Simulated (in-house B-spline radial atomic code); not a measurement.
The U⁹⁺ ion; electrons: [Xe] 4f14 5d10 6s2 6p3 (high spin). All numbers are computed, not measured: scalar-relativistic (spin-free one-electron X2C) BP86, spin-polarised, spherical fractional occupations, Fermi nucleus, basis-set limit (an in-house B-spline radial code). Radial functions and radii carry no picture-change correction.

```
Z = 92
electrons = 83.0
configuration = [Xe] 4f14 5d10 6s2 6p3
hamiltonian = x2c
method = b88,p86
spin_polarised = True
nucleus = fermi
rms_radius = 5.8571
mass_number = 238
atomic_mass = 238.050786936
speed_of_light = 137.035999084
```

Wanted: the radial probability densities P² of 6s up and 6p up.

6s up: outer maximum at 1.30 bohr, ⟨r⟩ = 1.35 bohr, 5 nodes, eigenvalue −159.8 eV; 6p up: outer maximum at 1.48 bohr, ⟨r⟩ = 1.54 bohr, 4 nodes, eigenvalue −129.5 eV.

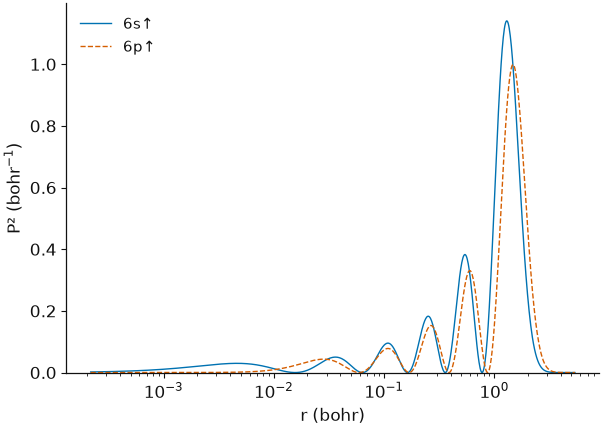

Timing: the calculation behind this took 0.34 s of wall time on one thread (processor not recorded).
